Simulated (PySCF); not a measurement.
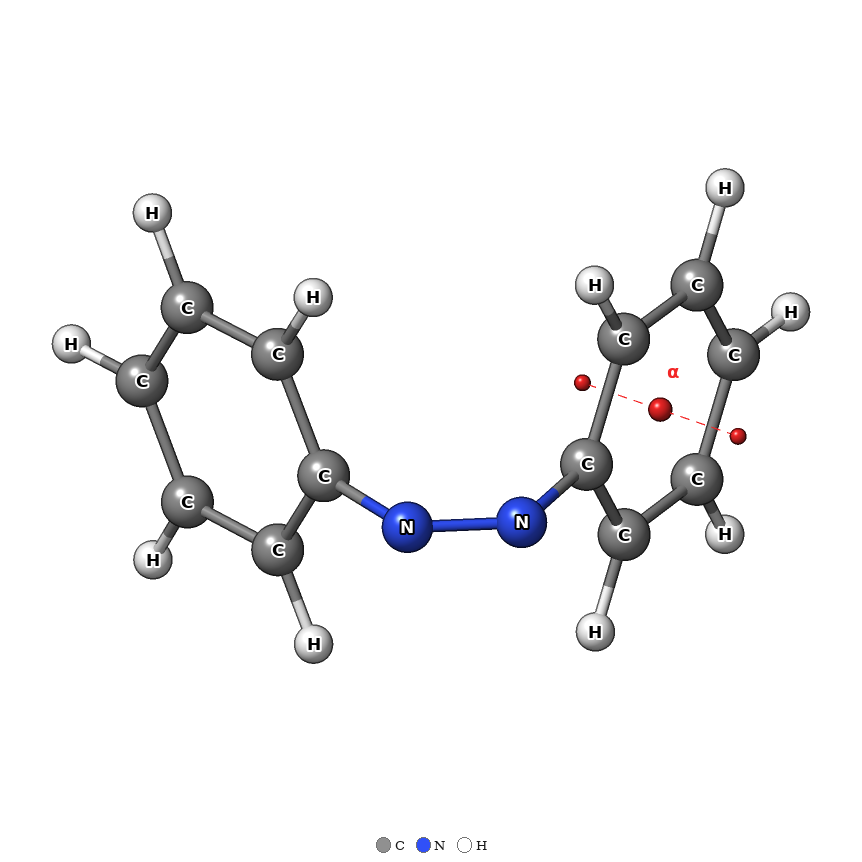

The small points mark where nucleus-independent chemical shifts (NICS) were computed: at the centre of each lettered ring and 1 Å above and below it. The computed structure is the end point of a GFN2-xTB optimisation. No frequency run is at hand to confirm it as a minimum. Method: GIAO KT3/pcSseg-1 NMR shielding, non-relativistic, gas phase (PySCF 2.14.0).

Give NICS(0), NICS(1) and the out-of-plane component NICS(1)zz for each ring (means of the two sides).

```json
{"ring": "α", "members": "C6", "NICS(0)": "−9.0", "NICS(1)": "−10.4", "NICS(1)zz": "−27.2"}
```

Values in ppm.

Question: What do the values say about the ring currents?

Answer: Ring α: diatropic, as in an aromatic ring. NICS is one index among several.

The KT3/pcSseg-1 NMR shielding run behind this (24 atoms in its input) needed 33 s on one thread of Arm Neoverse N1, with a peak memory of 0.53 GiB. The host was shared, so the time is rough.
